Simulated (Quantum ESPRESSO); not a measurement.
# Energy and gap at +3 % biaxial strain: 1T-GeS2, 1 layer

How the rows were computed: Quantum ESPRESSO 7.5 driven by ASE, PBE, GBRV ultrasoft, ESM (bc1); atomic heights clamped; cell area 10.280 Å² at zero strain.

```tsv
strain (%)	energy (meV a cell)	gap on the mesh (eV)
−3	76.58	0.703
−1.5	18.01	0.725
0	0.00	0.742
+1.5	17.67	0.755
```

**Question.** What are energy and gap at +3 %, and how stiff is the sheet?

**Worked estimate.** About zero, E'' = (18.01 + 17.67 − 2 × 0.00)/1.5² = 15.86 meV per %² and E' = (17.67 − 18.01)/3 = −0.11 meV per %. With E = A K ε², where K = (C11 + C22)/2 + C12 (C11 + C12 for a hexagonal sheet), K = 15.86 × 10/(2 × 10.280) × 16.02 = 124 N/m. The parabola gives E(+3 %) = 0.00 + 3 × (−0.11) + 4.5 × 15.86 = 71.0 meV. Continuing the last slope, the gap is 2 × 0.755 − 0.742 = 0.768 eV.

**Check.** E = 66.7 meV and the gap 0.763 eV. The parabola misses by +4.3 meV, too high, since bonds soften under tension. The gap's line misses by +0.005 eV.

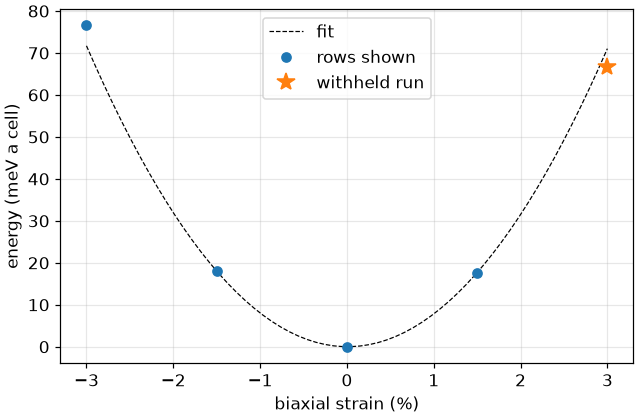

The rows shown, the fit and the withheld run.

Caveats: Clamped heights stiffen sheets with several planes. Semilocal gap, no spin-orbit coupling.

Measured cost: 2.4 min on 2 MPI ranks of Intel Xeon 6975P-C (Granite Rapids), shared host (Quantum ESPRESSO, whole script of 5 runs, PBE, GeS2, k-mesh 12×12×1, cutoff 40 Ry).

[Logs are printed without paths, hosts, clocks, repeated set-up lines and the standing remarks that a program may print on its own settings, such as how far it seeks lower states.]
